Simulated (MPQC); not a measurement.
# AlH3O (SMILES [OH][AlH2]) at HF/DZ (Dunning) (Cartesian functions)

Wanted: the energy of AlH3O. 

The calculation is run with MPQC 2.3.1.

7 further runs of the same task are left out: 1 that didn't finish, 6 set aside as unsound or not needed.

## (1) The system as given

AlH3O: 5 atoms, total charge 0, spin state singlet. As SMILES, `[OH][AlH2]`. The shape comes from GFN2-xTB, which is rough for such elements, and wasn't checked as a minimum.

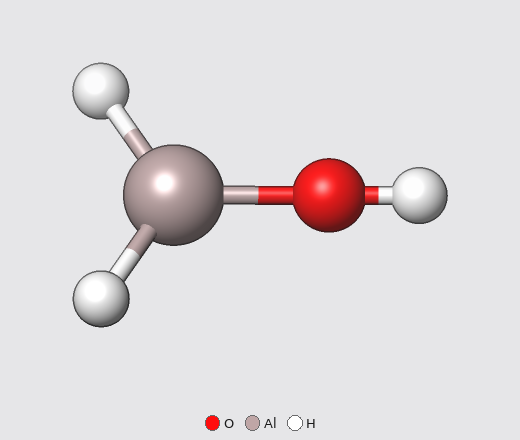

The structure, seen from a chosen angle (oxygen red, aluminium light grey, hydrogen white).

## (2) The energy at HF/DZ (Dunning) (Cartesian functions)

job.in

```
% emacs should use -*- KeyVal -*- mode
molecule<Molecule>: (
   symmetry = c1
   unit = bohr
   { atoms geometry } = {
      O  [ 0.88221864  -1.58837150   1.00181941 ]
      Al [ -0.43323861   0.77669633  -0.49062959 ]
      H  [ 1.64610263  -2.95923552   1.86689823 ]
      H  [ -2.16592850   0.27975506  -2.75393568 ]
      H  [ 0.07086473   3.49115563   0.37584763 ]
   }
)
basis<GaussianBasisSet>: (
   name = "DZ (Dunning)"
   molecule = $:molecule
   puream = no
)
mpqc: (
   checkpoint = no
   savestate = no
   restart = no
   do_energy = yes
   do_gradient = no
   optimize = no
   mole<CLHF>: (
      molecule = $:molecule
      basis = $:basis
      total_charge = 0
      memory = 1000000000
      print_evals = yes
      print_npa = yes
      maxiter = 80
      guess_wavefunction<CLHF>: (
         molecule = $:molecule
         total_charge = 0
         memory = 1000000000
         value_accuracy = 1e-3
         basis<GaussianBasisSet>: (
            name = "STO-3G"
            molecule = $:molecule
         )
      )
   )
)
```

Started as:

```
$ mpqc job.in > job.out
```

What it wrote:

```text
MPQC: Massively Parallel Quantum Chemistry
[...]
      CLSCF::init: total charge = 0
[...]
      nbasis = 17
[...]
      iter     1 energy = -314.0457916271 delta = 5.07956e-01
[...]
  LUMO is    13   A =   0.075359
  total scf energy = -318.5268356843
Value of the MolecularEnergy: -318.5268356843
[...]
      symmetry = c1
[...]
```

Wall time 1.9 s (1 thread of Intel Xeon at 2.50GHz (Skylake/Cascade Lake), shared host).

## (3) What came out

At HF/DZ (Dunning) (Cartesian functions):

| quantity | value |
| --- | --- |
| total energy | -318.52684 Eh |
| HOMO energy | -11.23 eV |
| LUMO energy | 2.05 eV |
| HOMO–LUMO gap | 13.28 eV |
